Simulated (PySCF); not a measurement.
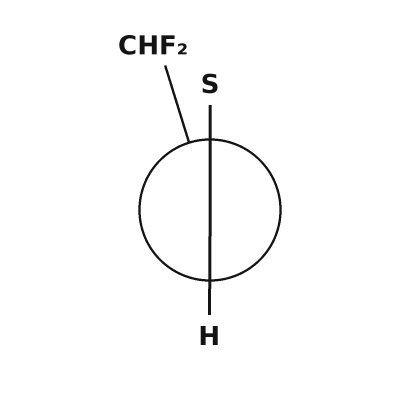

A Newman projection along the C–O bond, carbon in front; angles are drawn as computed, but eclipsed bonds slightly apart. Geometry: an image of a reaction path computed with GFN2-xTB, not a minimum.

Which molecule is it?

Answer. C2H2F2OS, FC(F)OC=S

What is the torsion angle from the front S to the back CHF2? The sign is positive where the front bond must turn clockwise to cover the back bond.

Answer. −1°, synperiplanar (eclipsed).

Time and hardware: the PBE0/pcSseg-1 NMR shielding run behind this (8 atoms in its input) took 5.3 s on one thread of Intel Xeon 6975P-C, with a peak memory of 0.57 GiB. The host was shared with other jobs.
